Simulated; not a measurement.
# AlGaNH (triplet): trial inputs and their diagnosis

2 inputs are run for AlGaNH (triplet) as typed; the log has to tell whether the result can be used and what must change.

Program: an electronic-structure code, Gaussian basis. Level of theory: the settings change from run to run. These are calculated values, not measurements.

29 further runs of the same task are left out: 1 for a known fault of the program, 15 that didn't finish, 13 set aside as unsound or not needed. Runs told in other sessions of the task aren't counted.

### 1 The geometry

The geometry is a PBE0/def2-TZVP stationary point (not a proven minimum). No spin-orbit coupling is included. The filled d shell of Ga may be among the frozen orbitals whatever the setting's name suggests.

4 atoms, charge 0, spin multiplicity 3.

Atoms are counted from 1 here; the program's logs count them from 0.

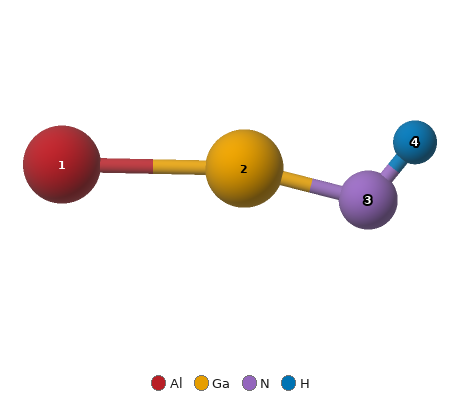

The structure; aluminium red, gallium amber, nitrogen purple, hydrogen blue; atoms are numbered from 1 in the order of the file.

As a file:

```
Al    0.00002   -0.13664    2.88144
Ga    0.00005   -0.02133    0.38402
N     0.00002   -0.33866   -1.33844
H    -0.00009    0.49663   -1.92702
```

### 2 Try 1

File in.yaml:

```yaml
crystal:
  periodic: [false, false, false]
  atoms:
    - {symbol: Al, position_ang: [0.000021, -0.136638, 2.881445]}
    - {symbol: Ga, position_ang: [0.000052, -0.021326, 0.384016]}
    - {symbol: N, position_ang: [0.000018, -0.338664, -1.338437]}
    - {symbol: H, position_ang: [-0.000090, 0.496627, -1.927023]}
basis:
  gaussian: {orbitals: 6-31G}
magnetization: {spin_polarized: false, initial_magnetization: 2}
correlation: {method: sc_nevpt2, electrons: outside_noble_gas}
```

Command:

```
dft run in.yaml --threads 1 --pin off --events-out ev --progress --plain --max-ram 2393MiB
```

Output:

```text
Error: this correlation method needs an active space: name one as the reference
```

Wall time 0.03 s (1 thread of Arm Neoverse N1, shared host).

Diagnosis: The run was refused. This method needs an active space and has none. Cure: add an active_space block.

### 3 Try 2

File in.yaml:

```yaml
crystal:
  periodic: [false, false, false]
  atoms:
    - {symbol: Al, position_ang: [0.000021, -0.136638, 2.881445]}
    - {symbol: Ga, position_ang: [0.000052, -0.021326, 0.384016]}
    - {symbol: N, position_ang: [0.000018, -0.338664, -1.338437]}
    - {symbol: H, position_ang: [-0.000090, 0.496627, -1.927023]}
basis:
  gaussian: {orbitals: STO-3G}
magnetization: {spin_polarized: false, initial_magnetization: 2}
correlation: {method: fic_mrcisd_q_relaxed, electrons: outside_noble_gas, active_space: {window: {electrons: 6, orbitals: 8}}}
accuracy: high
multiplicity: 3
```

The command is unchanged.

Output:

```text
Error: YAML parse error: error: line 13 column 1: unknown field `multiplicity`, expected one of crystal, accuracy, basis, kpoints, hamiltonian, magnetization, projection, total_charge, correlation, batch, efield, external_charges, scf, relax, neb, saddle, md, ramp, phonons, dielectric, real_time, elastic, magnetic_configurations, gw, evaluate, workflow, output, checkpoint, execution
  --> <input>:13:1
   |
11 | correlation: {method: fic_mrcisd_q_relaxed, electrons: outside_no…
12 | accuracy: high
13 | multiplicity: 3
   | ^ unknown field `multiplicity`, expected one of crystal, accuracy, basis, kpoints, hamiltonian, magnetization, projection, total_charge, correlation, batch, efield, external_charges, scf, relax, neb, saddle, md, ramp, phonons, dielectric, real_time, elastic, magnetic_configurations, gw, evaluate, workflow, output, checkpoint, execution
```

It took 0.03 s on 1 thread of Arm Neoverse N1, shared host.

What is wrong: The run was refused. The input holds a key that the program doesn't read here. Fix: remove it or spell it as the reference does.

### 4 Summary

| try | level | ended | cause | time |
| --- | --- | --- | --- | --- |
| 1 | 'sc_nevpt2'/6-31G | refused | this method needs an active space and has none | 0.03 s |
| 2 | MRCISD+Q(relaxed)(6,8)/STO-3G | refused | the input holds a key that the program doesn't read here | 0.03 s |

2 refused.
